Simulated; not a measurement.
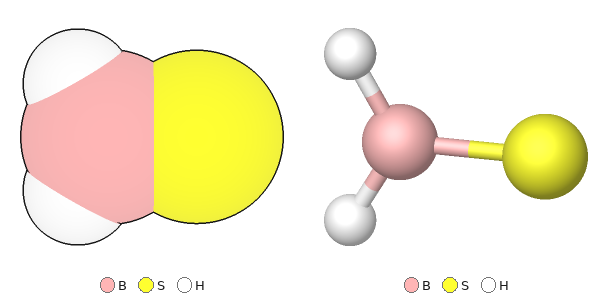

(Drawn from a calculation with the program.)

The same structure drawn twice, from different directions.

Charge 0, doublet.

Describe the molecule.

Formula BH₂S. Its SMILES string is `B[S]`. Among its groups: B–H bond. This geometry has C2v symmetry. It is an open-shell species. All atoms lie on one plane. Coordination: 1 B trigonal planar.

Time and hardware: the PBE0-D4/def2-TZVP relaxation behind this (4 atoms in its input) needed 4.8 s of wall time on 2 threads of Intel Xeon 6975P-C. The host was shared with other jobs. The program was a development build.
